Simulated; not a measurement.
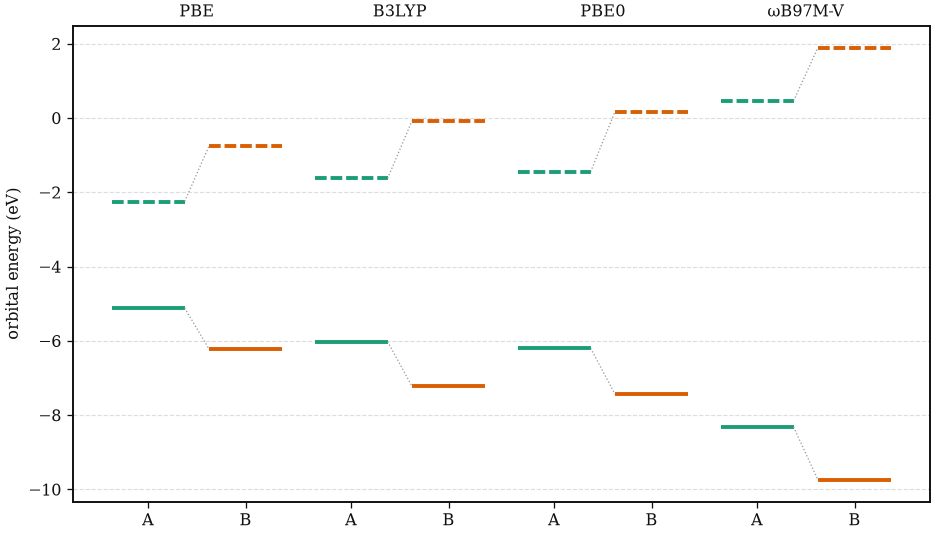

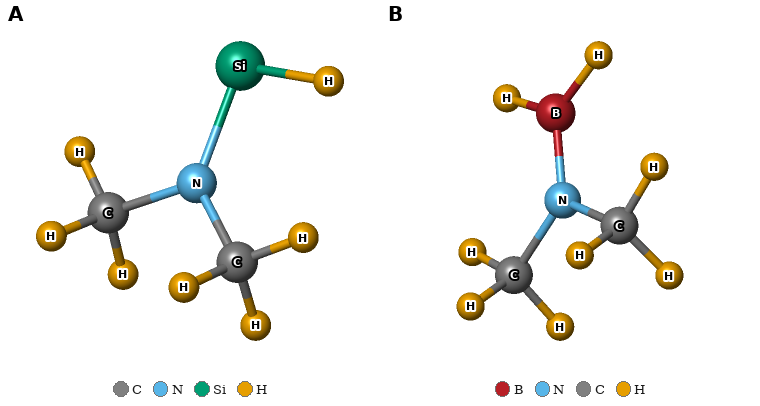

One change: A, C₂H₇NSi (SMILES CN(C)[SiH]), becomes B, C₂H₈BN (SMILES BN(C)C). SiH on N is replaced by BH₂. HOMO (solid) and LUMO (dashed) computed in def2-TZVPP at PBE0-D4/def2-TZVP geometries, both minima by their frequencies, gas phase. Empty levels above zero depend strongly on the basis.

What does the change do to HOMO and LUMO?

Answer. PBE: the HOMO falls by 1.10 eV, the LUMO rises by 1.49 eV, and the separation goes from 2.87 to 5.46 eV. B3LYP: the HOMO falls by 1.20 eV, the LUMO rises by 1.55 eV, and the separation goes from 4.39 to 7.15 eV. PBE0: the HOMO falls by 1.24 eV, the LUMO rises by 1.62 eV, and the separation goes from 4.75 to 7.60 eV. ωB97M-V: the HOMO falls by 1.42 eV, the LUMO rises by 1.43 eV, and the separation goes from 8.78 to 11.64 eV.

Do the functionals agree on the effect?

Answer. They agree on the direction for both levels; the HOMO shift lies between −1.42 and −1.10 eV and the LUMO shift between 1.43 and 1.62 eV, while the separations themselves differ by up to 6.2 eV between functionals.
